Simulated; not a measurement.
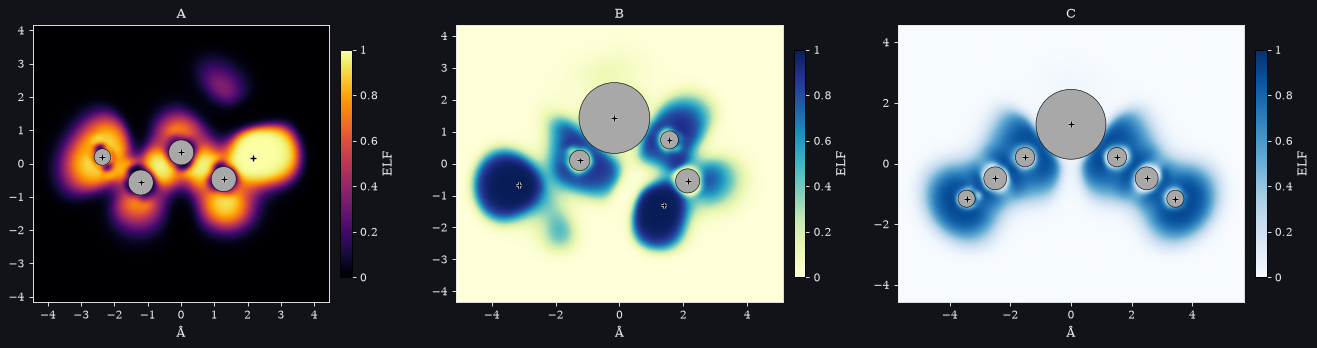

The ELF of 3 systems, each on a plane through atoms (crosses mark nuclei in the plane; grey discs cover the cores).

Theory: RKS PBE0-D4/def2-TZVPP.

System 1: C$_{2}$H$_{6}$FMoNO$_{2}$, the plane of atoms Mo3, O6 and C7. Geometry: PBE0-D4/def2-TZVP; core potentials replace the inner electrons of Mo.

```yaml
atoms:
  - { symbol: C, position_ang: [0.6816, 0.5694, 2.1308] }
  - { symbol: N, position_ang: [0.5026, 0.6967, 0.7281] }
  - { symbol: Mo, position_ang: [-0.4591, 1.1501, -0.6257] }
  - { symbol: O, position_ang: [-1.9261, 1.7000, -0.0219] }
  - { symbol: F, position_ang: [0.4475, 2.4802, -1.5706] }
  - { symbol: O, position_ang: [-0.7170, -0.3684, -1.6610] }
  - { symbol: C, position_ang: [-0.2678, -1.6984, -1.6222] }
  - { symbol: H, position_ang: [0.8913, -0.4737, 2.3884] }
  - { symbol: H, position_ang: [1.5372, 1.1706, 2.4540] }
  - { symbol: H, position_ang: [-0.2101, 0.8956, 2.6784] }
  - { symbol: H, position_ang: [-1.1019, -2.3584, -1.3679] }
  - { symbol: H, position_ang: [0.5315, -1.8249, -0.8857] }
  - { symbol: H, position_ang: [0.1108, -1.9736, -2.6100] }
```

System 2: C$_{2}$F$_{2}$N$_{2}$O$_{2}$Ti (SMILES O=C=[N][Ti]([F])([F])[N]=C=O), the plane of atoms N3, Ti4 and N7. Geometry: PBE0-D4/def2-TZVP.

```json
{"atom": "O", "x (Å)": "3.6523", "y (Å)": "-0.8619", "z (Å)": "-0.2984"}
{"atom": "C", "x (Å)": "2.5818", "y (Å)": "-0.4209", "z (Å)": "-0.3617"}
{"atom": "N", "x (Å)": "1.4693", "y (Å)": "0.0365", "z (Å)": "-0.4268"}
{"atom": "Ti", "x (Å)": "-0.2498", "y (Å)": "0.7489", "z (Å)": "-0.5345"}
{"atom": "F", "x (Å)": "-0.8147", "y (Å)": "0.6698", "z (Å)": "-2.1805"}
{"atom": "F", "x (Å)": "-0.2301", "y (Å)": "2.4093", "z (Å)": "-0.0077"}
{"atom": "N", "x (Å)": "-1.3809", "y (Å)": "-0.2443", "z (Å)": "0.5648"}
{"atom": "C", "x (Å)": "-2.1162", "y (Å)": "-0.8838", "z (Å)": "1.2729"}
{"atom": "O", "x (Å)": "-2.8232", "y (Å)": "-1.5000", "z (Å)": "1.9548"}
```

System 3: C$_{4}$H$_{6}$F$_{4}$, the plane of atoms C3, C4 and F5. Geometry: PBE0-D4/def2-TZVP.

```yaml
atoms:
  - { symbol: F, position_ang: [0.6628, -1.8563, -1.4073] }
  - { symbol: C, position_ang: [-0.3549, -1.0526, -0.9276] }
  - { symbol: C, position_ang: [0.1607, -0.2492, 0.2520] }
  - { symbol: C, position_ang: [1.2352, 0.7266, -0.1810] }
  - { symbol: F, position_ang: [1.7967, 1.3273, 0.9314] }
  - { symbol: C, position_ang: [-0.9665, 0.4687, 0.9611] }
  - { symbol: F, position_ang: [-1.6472, 1.2615, 0.0870] }
  - { symbol: F, position_ang: [-1.8554, -0.4285, 1.4602] }
  - { symbol: H, position_ang: [-0.6835, -0.4034, -1.7436] }
  - { symbol: H, position_ang: [-1.1839, -1.6953, -0.6260] }
  - { symbol: H, position_ang: [0.5967, -0.9446, 0.9770] }
  - { symbol: H, position_ang: [0.8186, 1.5149, -0.8152] }
  - { symbol: H, position_ang: [2.0255, 0.2040, -0.7230] }
  - { symbol: H, position_ang: [-0.6176, 1.0977, 1.7837] }
```

Match each panel to its system.

Answer. Panel A is system 3, C$_{4}$H$_{6}$F$_{4}$: the plane holds C, F and H. C–F (1.38 Å): the ELF peaks at about 0.85 between the atoms: a shared but strongly polarised pair. Panel B is system 1, C$_{2}$H$_{6}$FMoNO$_{2}$: the plane holds N, Mo, O, C and H. C–O (1.40 Å): the ELF peaks at about 0.90 between the atoms (a shared but strongly polarised pair). Panel C is system 2, C$_{2}$F$_{2}$N$_{2}$O$_{2}$Ti: the plane holds O, C, N and Ti. C–O (1.16 Å): the ELF peaks at about 0.85 between the atoms; a short, multiple covalent bond.

Cost: 3 timed runs behind this (PBE0-D4/def2-TZVPP single point; inputs of 9 to 14 atoms) needed 7.5 to 11 s of wall time each, on one NVIDIA H100 GPU, with 2 threads of AMD EPYC 7R13. Launch command: `dft run in.yaml --threads 2 --pin off --events-out ev --progress --plain --max-ram 32768MiB --backend cuda --devices 0, --max-vram 18GiB`. The hosts and some GPUs were shared with other jobs. The program was a development build.
